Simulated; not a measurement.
## Electronic structure of AlH₂N···CH₄ in real space

```xyz
9

Al   -1.1714   -0.1914    0.9844
H     1.5371    0.2103    1.3478
C     1.9198    0.1283    0.3249
H     1.6368   -0.8260   -0.0972
H     1.5229    0.9341   -0.2778
H     2.9989    0.2026    0.3500
N    -1.2428   -0.1577   -0.8114
H    -2.0821   -0.3483   -1.3347
H    -0.5018    0.0480   -1.4603
```

These are results of an electronic-structure code, RKS BHLYP-D4/def2-mTZVP, not measurements.

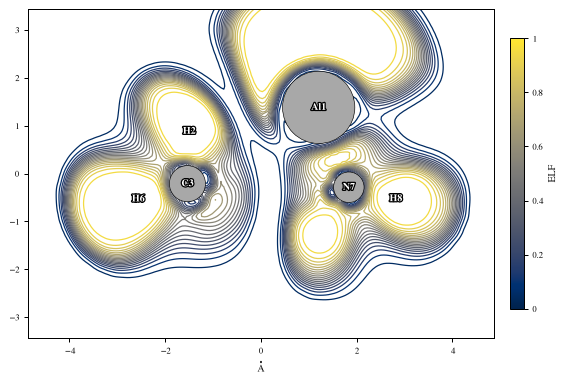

Figure 1. Electron localisation function on the plane of atoms H2, C3 and H6. Grey discs cover the atomic cores.

Question: What does the map show?

Answer: Atoms in the plane: Al, H, C and N. C3···Al1 (3.18 Å): the ELF dips to about 0.05 between them. Al–N (1.80 Å): the ELF peaks at about 0.90 between the atoms. N–H (1.01 Å): the ELF climbs to about 1 towards the hydrogen, as it does in any bond to H; an ordinary covalent bond to hydrogen. C–H (1.10 Å): the ELF climbs to about 1 towards the hydrogen; an ordinary covalent bond to hydrogen.

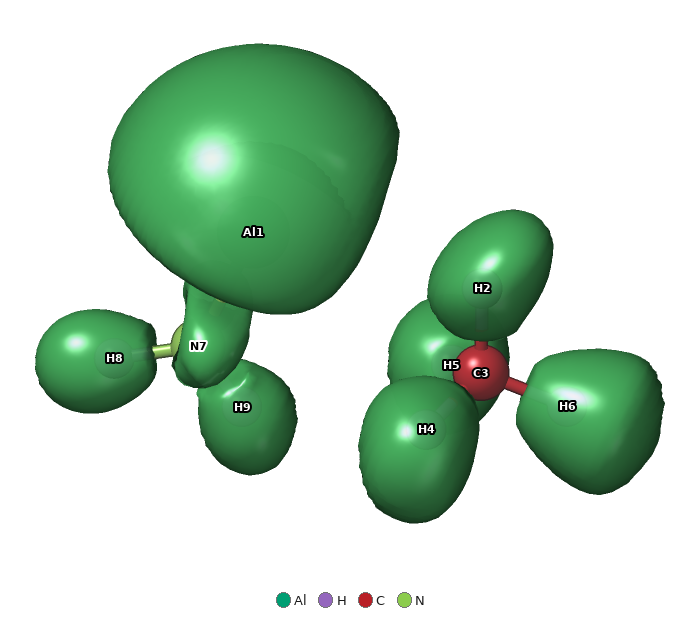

Figure 2. Isosurface of the electron localisation function at 0.85 (green), seen at a tilt. Only the valence region is drawn (cores and ρ < 0.01 e/Å³ removed).

Question: What do the ELF domains correspond to?

Answer: At this value the surface marks out six regions around hydrogen nuclei, one lobe of the valence shell of N pointing towards Al and one lobe on Al, pointing away from the bonds (lone pairs).

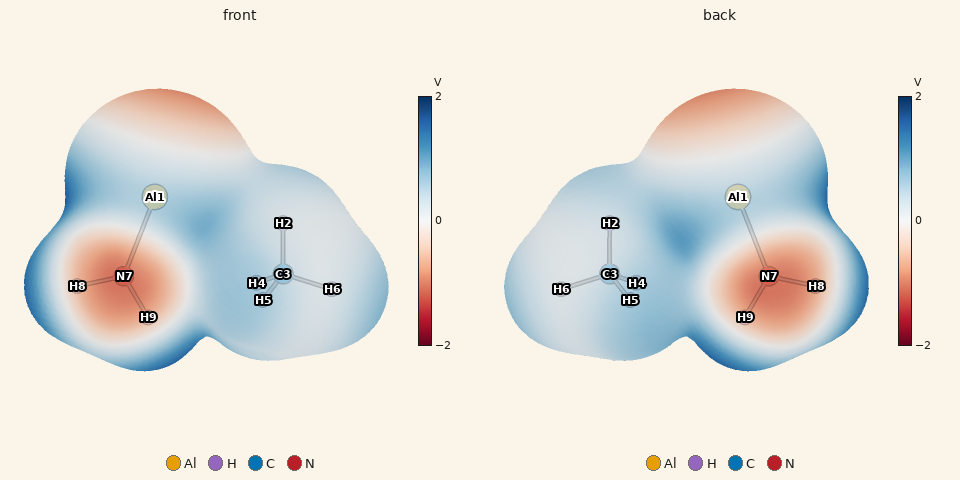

Figure 3. The electrostatic potential painted on the density surface at 0.002 e/bohr³, seen from the front and from behind; red is negative and blue positive.

Question: Describe the electrostatic potential map.

Answer: The most negative region (about −1.1 V) lies over N7, the most positive (about +1.6 V) over Al1, H8 and H9. N7 is a likely acceptor of a hydrogen bond.

A run of the BHLYP-D4/def2-mTZVP relaxation behind this (9 atoms in its input) took 53 s of wall time on 2 threads of Arm Neoverse N1, with a peak memory of 0.16 GiB. The command was `dft run input.yaml --threads 2 --pin off --max-ram 3072MiB --backend cpu --events-out ev --progress --plain --runs-dir out`. The host was shared, so the time is rough. The program was a development build.
